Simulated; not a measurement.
# LiMo2 in the C11b ordering: lattice stability ahead of a resistivity run, part 2 of 3

The plan: relax LiMo2 in the C11b ordering, check its phonons, and, if the lattice is stable, compute its Eliashberg function and ρ(T).

DFT PBE, scalar-relativistic, plane waves, PAW.

So far. Step 2 (Rough relaxation): The largest force is now 0.0021 eV/Å and the largest stress component 0.073 GPa. Step 3 (Relaxation): The largest force is now 8.1e-5 eV/Å and the largest stress component 9.5e-4 GPa. The relaxed cell has a = 3.302, c = 8.042 Å (conventional setting).

The structure was built from a prototype and need not be the compound's stable phase.

### 4. Tight relaxation

No force is left; the cell is relaxed once more with another smearing and tight thresholds.

Input file input.yaml:

```yaml
crystal:
  lattice:
    - [3.3024817526, 0.0, 0.0]
    - [0.0, 3.3024817526, 0.0]
    - [1.6512408763, 1.6512408763, 4.0207838725]
  atoms:
    - { symbol: Li, position: [0.0, 0.0, 0.0] }
    - { symbol: Mo, position: [0.6694922952, 0.6694922952, 0.6610154096] }
    - { symbol: Mo, position: [0.3305077048, 0.3305077048, 0.3389845904] }
kpoints:
  mp_grid: { grid: [10, 10, 10] }
hamiltonian:
  xc: pbe
scf:
  occupations: { method: methfessel_paxton, width: 0.2 }
output:
  forces: true
  stress: true
  eigenvalues: true
relax:
  adjacent_minimum: "off"
  f_tol: 0.001
  max_steps: 60
  cell: { stress_tol: 0.01 }
```

Launch:

```console
$ dft run input.yaml --threads 4 --pin off --max-ram 8192MiB --backend cpu --events-out ev --progress --plain --runs-dir out
```

Numbers of over 12 decimals in the logs are rounded to 6 here.

The program printed:

```text
[the first part of the log is left out]
  E_vxc        = -470.548089  (∫ρ·V_xc dr)
  E_paw        = -6424.274594  (= ΣΔE_a)
  E_vpaw       = -301.457542  (= ΣTr[D̂ρ^β])
  E_aug_tail   = 0.000145  (compensation charges beyond the density's cutoff)
  E_ewald      = -3064.565021
  E_smearing   = -0.013723  (= −TS)
  E_closure    = 0.000000  (closes the sum)
  Σ components = -10115.428058   (vs F -10115.428058, Δ=0.00e0)
--- Forces (eV/Å), atoms counted from 1 ---
  atom   1  Li     0.00000000     0.00000000     0.00000000
[...]
-0.000000      -0.003024       0.000000
        0.000000       0.000000      -0.009488
  P = ⅓ Tr σ = -0.0052 GPa (-0.052 kbar)
--- Band table (eV; the first three rows and the last of 102) ---
[...]
--- Relaxed structure (3 steps of the walk, 3 accepted, 1 SCFs on fresh bases) ---
[...]
cell:  # Å, volume = 43.8432 Å³
    - [3.301775, 0, 0]
    - [0, 3.301775, 0]
    - [1.650888, 1.650888, 4.021679]
  atoms:
    - { symbol: Li, position: [0, 0, 0] }
    - { symbol: Mo, position: [0.669411, 0.669411, 0.661177] }
    - { symbol: Mo, position: [0.330589, 0.330589, 0.338823] }
```

Elapsed: 4.4 s, on 4 threads of Arm Neoverse V2, shared host; peak memory 0.4 GiB.

Little changed from the start: no atom moved by 0.005 Å and no cell edge by 0.1 %.

This step gave:

| Property | Result |
| --- | --- |
| pressure | -0.005178 GPa |
| volume per atom | 14.61 Å³ |

The largest force is now 1.8e-5 eV/Å and the largest stress component 0.0095 GPa, small enough for phonons.

### 5. Lattice stability: q 2×2×2, k 6×6×6

Couplings are defined for a stable lattice alone, so phonons come first.

Input file input.yaml:

```yaml
crystal:
  lattice:
    - [3.3017754619, 0.0, 0.0]
    - [0.0, 3.3017754619, 0.0]
    - [1.650887731, 1.650887731, 4.0216794428]
  atoms:
    - { symbol: Li, position: [0.0, 0.0, 0.0] }
    - { symbol: Mo, position: [0.6694114692, 0.6694114692, 0.6611770617] }
    - { symbol: Mo, position: [0.3305885308, 0.3305885308, 0.3388229383] }
kpoints:
  mp_grid: { grid: [6, 6, 6] }
hamiltonian:
  xc: pbe
scf:
  occupations: { method: methfessel_paxton, width: 0.2 }
output:
  eigenvalues: true
phonons:
  method: dfpt
  qmesh: [2, 2, 2]
  temperatures: { t_max: 1000, t_step: 50 }
  qpath:
    path:
      - [[0.0, 0.0, 0.0], [0.5, 0.5, 0.5], [0.5, 0.5, 0.75], [0.5, 0.0, 0.5], [0.0, 0.0, 0.0], [0.0, 0.0, 0.5], [0.41574607, 0.0, 0.70787303]]
      - [[0.58425393, 0.0, 0.29212697], [0.0, 0.0, 0.0]]
      - [[0.5, 0.5, 0.5], [0.58425393, 0.41574607, 0.5]]
      - [[0.41574607, 0.41574607, 0.91574607], [0.0, 0.0, 0.5]]
    npoints: 10
```

The program printed:

```text
[...]
Crystal: 3 atoms, lattice volume = 43.843 Å³
Basis set: ecut = 420 eV, 849 PW (Γ), exchange–correlation on 64×64×64 points (8 copies of the dense FFT grid, shifted against one another)
Bands: 20, of which v1, the nominal top of the filled ones, is band 16 counted from 1 (15 counted from 0)
Symmetry: 16 space group operations
k-points: 30 of 216
[...]
SCF iter   1: F=—  HF=-10115.430624 eV  |F-HF|=—  |Δ(HF+E_count)|=         —  Δρ=5.99e-3  dr2=2.36e-2  ethr=1.77e-3  ⟨swp⟩=5.1  Hψ=2550  notcnv=0
[...]
SCF iter   9: F=-10115.424736 eV  HF=-10115.424736 eV  |F-HF|=0.00e0  |Δ(HF+E_count)|=  7.28e-12  S|Δr|=    0.00e0  Δρ=4.33e-8  dr2=6.34e-13  ethr=1.00e-12  ⟨swp⟩=5.1  Hψ=2325  notcnv=0
SCF 1 converged in 9 iterations: F = -10115.424736 eV  dr2 = 6.34e-13
[...]
phonons: the bands overlap, so this run is a metal and interpolates without the dipole-dipole term. If the crystal is really an insulator or semiconductor, its LO-TO splitting is missing
NSCF: frozen V_eff on 30 k-points
[...]
DFPT response loops at q = (0, 0, 0) (fractional): preconditioner auto → Kerker (q_TF=auto, 2.575 Å⁻¹) (partly filled bands, converged f_vac=0.000); β = 1.00, the filter's whole step (`scf.mixing.beta` (0.50) is not read by the response loops under this deck's `scf.mixing.preconditioner`; to damp them name `kerker` or `kerker_dos`, under which they read `scf.mixing.beta`, and type it under 1.00, their step now; both keys bind the ground state too); Broyden in place of MSR1
[...]
SCF converged after 9 iterations
Stability not checked: this state was not tested for a lower state beside it, because cold or Methfessel-Paxton smearing, or corrected tetrahedra, fill the levels in a way that the test cannot read (fill_not_monotonic; see scf.lower_state_search)
Free energy (F): -10115.424736 eV
[...]
Internal energy: -10115.420808 eV  (E = F + TS)
E sigma→0 (E₀):  -10115.423754 eV
Entropy (-TS):   -0.003928 eV (-1.309 meV/atom)
Fermi energy:    15.359867 eV
[...]
--- Band table (eV; the first three rows and the last of 30) ---
  k-point 0: bands = [... 12 lower, 14.4311, 14.5469, 15.2607, 15.2607, 15.6044, 15.7833, 15.7833, 18.8680]
  k-point 1: bands = [... 12 lower, 14.4750, 14.5176, 14.9337, 14.9337, 15.8659, 16.2899, 16.2899, 18.7733]
  k-point 2: bands = [... 12 lower, 14.0858, 14.5678, 14.6143, 14.6143, 16.3804, 17.0870, 17.0870, 18.5811]
  k-point 29: bands = [... 12 lower, 12.9125, 14.3998, 15.0862, 15.3543, 17.5785, 17.7527, 17.8062, 18.0419]
--- Phonons (Γ-DFPT): 4 representative perturbations + reference (Σ response iterations 12) ---
  ASR residual: 1.174e-5 → 0.000e0 eV/Å²; symmetrization residual: 1.373e-6 eV/Å²
  ASR residual per site (eV/Å²): 1.12e-5 1.17e-5 1.17e-5
  Γ frequencies (cm⁻¹): 0.00 0.00 0.00 220.97 222.52 222.52 449.58 449.58 509.66
--- Phonons (arbitrary-q DFPT): 4 irreducible q on the 2×2×2 mesh ---
  q = [0.0000, 0.0000, 0.0000] (star 1, of the zone-centre solve; hermiticity 2.69e-7, symmetrization 7.77e-11): -0.00 0.00 0.00 220.97 222.52 222.52 449.58 449.58 509.66
  q = [0.0000, 0.0000, -0.5000] (star 1, 4 solved perturbations in 152 linear systems a pass and spin channel, the states on 46 of 216 k-point pairs; hermiticity 5.40e-5, symmetrization 4.76e-5): 77.02 77.02 109.12 109.12 162.51 234.15 445.65 445.65 510.18
  q = [0.0000, -0.5000, 0.0000] (star 4, 6 solved perturbations on 68 of 216 k-point pairs; hermiticity 2.39e-5, symmetrization 5.55e-6): -79.43 116.03 153.69 155.42 178.17 186.19 439.34 444.21 513.21
[...]
sum rule: each row above includes the acoustic sum rule's correction from the zone centre's row sums; it moved no ω² by more than (0.66 cm⁻¹)²
  mesh force constants: q→R imaginary residual 1.93e-17; ASR residual 1.174e-5 → 0.000e0 eV/Å²; symmetrization residual 1.243e-14 eV/Å²
  interpolated dispersion: 94 rows × 9 modes
  density of states and harmonic sums: on the 20×20×16 q-mesh, interpolated from the force constants of a 2×2×2 supercell (no non-analytic term)
  largest difference from the sums on the solved wave vectors: F 1.18e-1 eV, S 1.65e-4 and C_V 4.74e-5 eV/K
  zero-point energy: 0.138502 eV/cell   skipped modes (ω ≤ 0): 457, of them read as no rigid motion or as one in doubt: 454 (3.306e-1 modes/cell left out, lowest -80.82 cm⁻¹)   left out of the sums: 3.68e-2 of the cell's modes: C_V's classical limit lies that fraction below 3 k_B per atom; for a crystal, a wire or a layer, F and S can be off by more, and a phonons.interpolated_qmesh denser along its periods is the remedy for the sampling
```

Wall time 22 s (4 threads); peak memory 0.51 GiB.

Reading the cycles: dr2 is the Hartree energy of the density residual (eV), the measure of convergence; HF is the Harris–Foulkes estimate of the energy, which meets the free energy F at convergence.

This step gave:

| Property | Result |
| --- | --- |
| share of imaginary modes in the plain interpolation between solved wavevectors | 0.0362 |
| highest frequency, solved or plainly interpolated | 513.5 cm⁻¹ |

Solved on the 2×2×2 mesh alone; all other wavevectors are interpolated. The phonon branches at the labelled points (cm⁻¹):

```csv
point,branch 1,branch 2,branch 3,branch 4,branch 5,branch 6,branch 7,branch 8,branch 9
Γ,0,0,0,221,222,222,450,450,510
X,96,115,149,163,188,224,444,450,511
P,104,104,150,187,196,196,447,447,512
N,-79,116,154,155,178,186,439,444,513
Γ,0,0,0,221,222,222,450,450,510
M,77,77,109,109,162,234,446,446,510
S,97,110,145,148,162,163,440,444,513
jump to S0,97,110,145,148,162,163,440,444,513
Γ,0,0,0,221,222,222,450,450,510
jump to X,96,115,149,163,188,224,444,450,511
R,109,114,147,160,178,216,445,448,512
jump to G,109,114,147,160,178,216,445,448,512
M,77,77,109,109,162,234,446,446,510
```

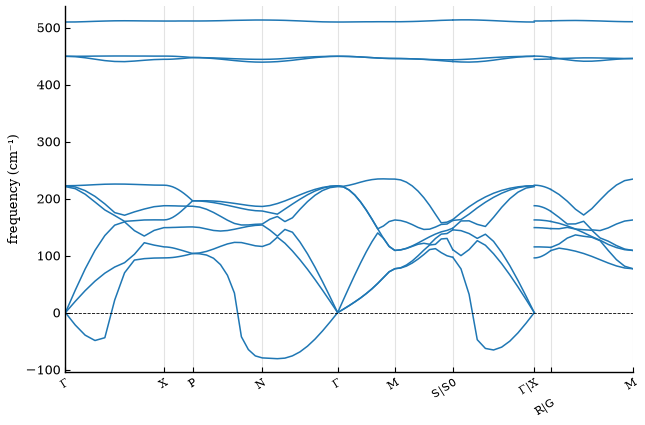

Phonon branches along the path.

Lowest modes at the softest wavevector of the mesh. The modes at q = (0.500, 0.000, 0.000) (shares of kinetic energy by element, %) (negative means imaginary):

```
mode  frequency (cm⁻¹)  Li %  Mo %
   1             -79.4     3    97
   2             116.0     0   100
   3             153.7     0   100
   4             155.4     0   100
   5             178.2     2    98
   6             186.2     0   100
```

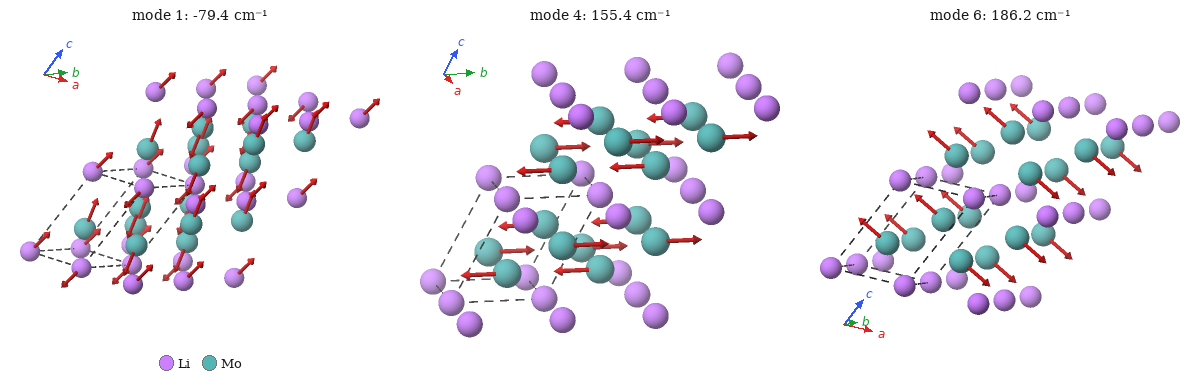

Displacement patterns of modes 1, 4 and 6 at q = (0.500, 0.000, 0.000); arrows are exaggerated. 2×2×2 cells are drawn. The axes are those of the cell as run, not the conventional ones. Some periodic images of atoms are drawn too.

Among the solved wavevectors the lowest mode, translations apart, is -79.4 cm⁻¹, imaginary.

### 6. Phonons: q 2×2×2, k 8×8×8

An imaginary mode on so few k-points may come from the sampling, so the phonons are repeated with another k mesh.

Changes to input.yaml since step 5:

```diff
@@ -10,3 +10,3 @@
 kpoints:
-  mp_grid: { grid: [6, 6, 6] }
+  mp_grid: { grid: [8, 8, 8] }
 hamiltonian:
```

The mesh is denser.

The program printed:

```text
[...]
Crystal: 3 atoms, lattice volume = 43.843 Å³
Basis set: ecut = 420 eV, 849 PW (Γ), exchange–correlation on 64×64×64 points (8 copies of the dense FFT grid, shifted against one another)
Bands: 20, of which v1, the nominal top of the filled ones, is band 16 counted from 1 (15 counted from 0)
Symmetry: 16 space group operations
k-points: 59 of 512
[...]
SCF iter   1: F=—  HF=-10115.444374 eV  |F-HF|=—  |Δ(HF+E_count)|=         —  Δρ=5.87e-3  dr2=2.16e-2  ethr=1.77e-3  ⟨swp⟩=5.0  Hψ=4996  notcnv=0
[...]
SCF iter   9: F=-10115.439528 eV  HF=-10115.439528 eV  |F-HF|=1.82e-12  |Δ(HF+E_count)|=  3.64e-12  S|Δr|=    0.00e0  Δρ=4.86e-8  dr2=7.97e-13  ethr=1.00e-12  ⟨swp⟩=5.0  Hψ=4556  notcnv=0
SCF 1 converged in 9 iterations: F = -10115.439528 eV  dr2 = 7.97e-13
[...]
SCF converged after 9 iterations
[...]
Free energy (F): -10115.439528 eV
[...]
Internal energy: -10115.431914 eV  (E = F + TS)
E sigma→0 (E₀):  -10115.437625 eV
Entropy (-TS):   -0.007614 eV (-2.538 meV/atom)
Fermi energy:    15.349631 eV
Step filling:    the computed levels leave a gap of 0.0150 eV = 0.1 smearing widths at the electron count; against every level under it full and every level over it empty, smearing changes F+E_penalty+E_count by -3.366 meV and its σ→0 estimate by -1.463 meV
[...]
--- Band table (eV; the first three rows and the last of 59) ---
  k-point 0: bands = [... 12 lower, 14.4295, 14.5283, 15.2499, 15.2499, 15.6038, 15.7691, 15.7691, 18.8662]
  k-point 1: bands = [... 12 lower, 14.4550, 14.5264, 15.0227, 15.0227, 15.7575, 16.0978, 16.0978, 18.8108]
  k-point 2: bands = [... 12 lower, 14.3572, 14.5189, 14.7390, 14.7390, 16.1226, 16.6727, 16.6727, 18.6758]
  k-point 58: bands = [... 12 lower, 12.9012, 14.6721, 14.6721, 15.3666, 17.5756, 17.7497, 17.8013, 18.9396]
[...]
ASR residual: 1.348e-5 → 0.000e0 eV/Å²; symmetrization residual: 1.294e-6 eV/Å²
  ASR residual per site (eV/Å²): 6.61e-6 1.35e-5 1.35e-5
  Γ frequencies (cm⁻¹): 0.00 0.00 0.00 227.25 227.25 229.84 451.48 451.48 511.58
--- Phonons (arbitrary-q DFPT): 4 irreducible q on the 2×2×2 mesh ---
[...]
interpolated dispersion: 94 rows × 9 modes
[...]
```

Elapsed: 42 s, on 4 threads; peak memory 0.66 GiB.

Numbers from this step:

```
share of imaginary modes in the plain interpolation between solved wavevectors : 0.0189
highest frequency, solved or plainly interpolated                              : 516.6 cm⁻¹
```

Solved on the 2×2×2 mesh alone; all other wavevectors are interpolated. The phonon branches at the labelled points (cm⁻¹):

| point | branch 1 | branch 2 | branch 3 | branch 4 | branch 5 | branch 6 | branch 7 | branch 8 | branch 9 |
| --- | --- | --- | --- | --- | --- | --- | --- | --- | --- |
| Γ | 0 | 0 | 0 | 227 | 227 | 230 | 452 | 452 | 512 |
| X | 102 | 107 | 146 | 161 | 192 | 224 | 443 | 451 | 514 |
| P | 100 | 100 | 155 | 184 | 197 | 197 | 447 | 447 | 514 |
| N | -22 | 127 | 156 | 171 | 188 | 191 | 443 | 448 | 516 |
| Γ | 0 | 0 | 0 | 227 | 227 | 230 | 452 | 452 | 512 |
| M | 80 | 80 | 131 | 131 | 164 | 238 | 447 | 447 | 514 |
| S | 116 | 128 | 156 | 158 | 166 | 174 | 444 | 447 | 516 |
| jump to S0 | 116 | 128 | 156 | 158 | 166 | 174 | 444 | 447 | 516 |
| Γ | 0 | 0 | 0 | 227 | 227 | 230 | 452 | 452 | 512 |
| jump to X | 102 | 107 | 146 | 161 | 192 | 224 | 443 | 451 | 514 |
| R | 108 | 116 | 147 | 160 | 183 | 217 | 444 | 450 | 515 |
| jump to G | 108 | 116 | 147 | 160 | 183 | 217 | 444 | 450 | 515 |
| M | 80 | 80 | 131 | 131 | 164 | 238 | 447 | 447 | 514 |

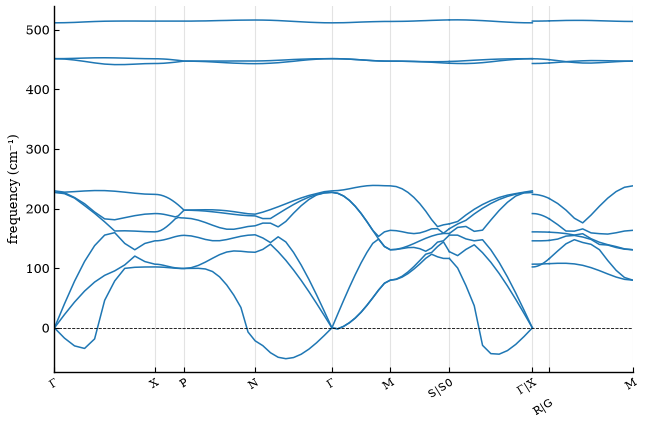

Phonon branches along the path.

Lowest modes at the softest wavevector of the mesh. The modes at q = (0.000, 0.500, 0.000) (shares of kinetic energy by element, %) (negative means imaginary):

| mode | frequency (cm⁻¹) | Li % | Mo % |
| --- | --- | --- | --- |
| 1 | -21.7 | 4 | 96 |
| 2 | 126.8 | 0 | 100 |
| 3 | 156.1 | 0 | 100 |
| 4 | 171.2 | 0 | 100 |
| 5 | 187.8 | 2 | 98 |
| 6 | 190.7 | 0 | 100 |

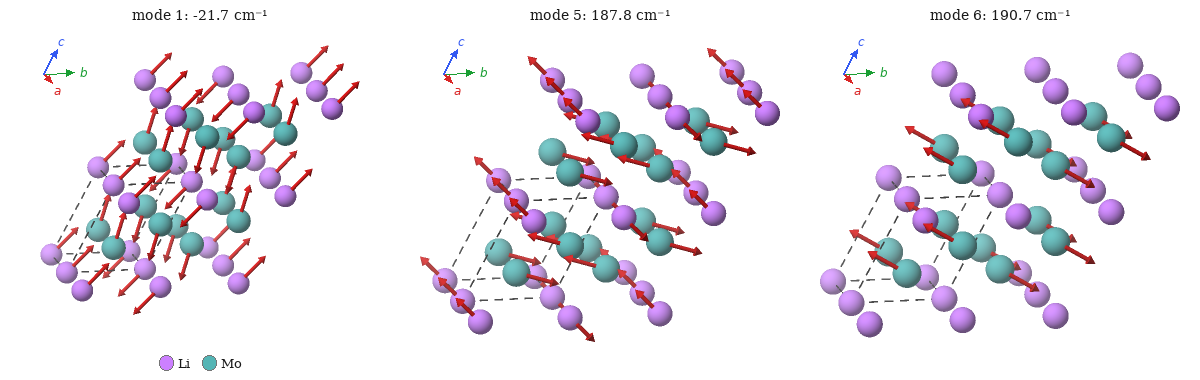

Displacement patterns of modes 1, 5 and 6 at q = (0.000, 0.500, 0.000); arrows are exaggerated. 2×2×2 cells are drawn. The axes are those of the cell as run, not the conventional ones. Some periodic images of atoms are drawn too.

The modes has structure finer than the step of the table below, so its rows give means over 25 cm⁻¹, whole bins alone (the curve runs from -61.5 to 542 cm⁻¹). Peaks (cm⁻¹: height): Li 447.2: 0.148, 515.5: 0.0881; Mo 101.7: 0.0312, 151.1: 0.0523, 177.7: 0.0588.

Phonopy on the run's constants, 19x19x15 mesh, Gaussian sigma 4.3 cm⁻¹. The modes by wavenumber; means over each step; values in 1/cm⁻¹/cell:

```
wavenumber (cm⁻¹)       Li       Mo
              -25   1.2e-4  0.00388
                0   3.8e-5  0.00115
               25   1.1e-4  0.00357
               50   2.2e-4  0.00732
               75   3.3e-4   0.0126
              100   6.4e-4   0.0259
              125   4.1e-4   0.0282
              150   4.6e-4   0.0453
              175   6.0e-4   0.0522
              200   4.0e-4   0.0369
              225   8.4e-5   0.0169
              250   1.8e-7   3.4e-4
              275        0        0
              300        0        0
              325        0        0
              350        0        0
              375        0        0
              400        0        0
              425  0.00366   1.2e-4
              450   0.0736  0.00253
              475   1.2e-4   4.3e-6
              500   0.0120   2.6e-4
              525   0.0272   5.8e-4
```

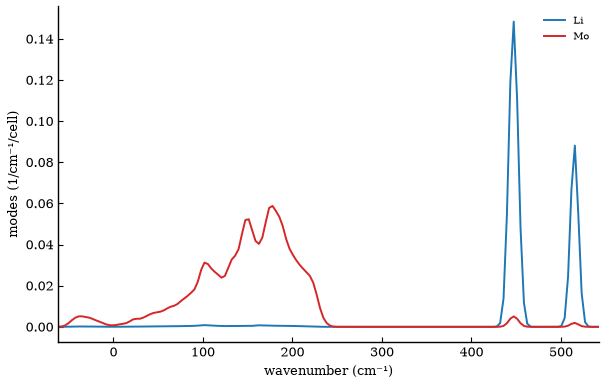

Modes against wavenumber.

No LO-TO term; unit eigenvectors of the mass-weighted matrix. The modes at Γ (shares of kinetic energy by element, %):

| mode | frequency (cm⁻¹) | symmetry | Li % | Mo % |
| --- | --- | --- | --- | --- |
| 1 | 0.0 | unnamed | 3 | 97 |
| 2 | 0.0 | unnamed | 3 | 97 |
| 3 | 0.0 | unnamed | 3 | 97 |
| 4 | 227.3 | Eg | 0 | 100 |
| 5 | 227.3 | Eg | 0 | 100 |
| 6 | 229.8 | A1g | 0 | 100 |
| 7 | 451.5 | Eu | 97 | 3 |
| 8 | 451.5 | Eu | 97 | 3 |
| 9 | 511.6 | A2u | 97 | 3 |

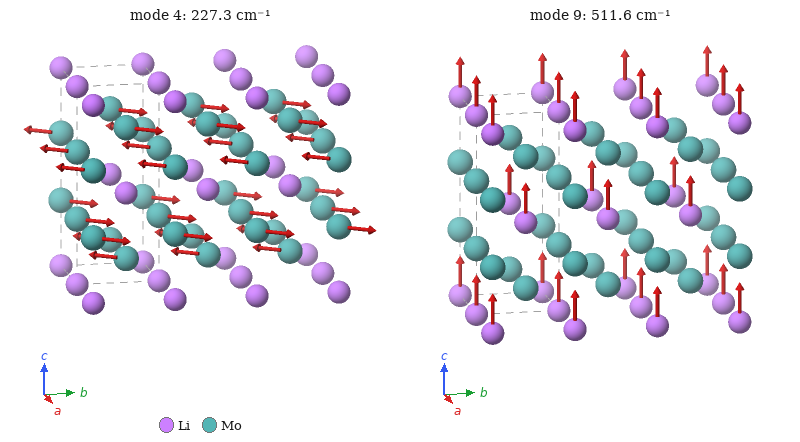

Displacement patterns of modes 4 and 9 at Γ; arrows are exaggerated. 2×3×1 conventional cells are drawn. Some periodic images of atoms are drawn too.

Among the solved wavevectors the lowest mode, translations apart, is -21.7 cm⁻¹, imaginary.

(Continued in part 3 of 3.)

[Logs are printed without paths, hosts, clocks, repeated set-up lines and the standing remarks that a program may print on its own settings, such as how far it seeks lower states.]

[Hosts, paths, dates, database ids (printed as entryN), source tags and the programs' standing remarks are cut or masked in the printed files.]
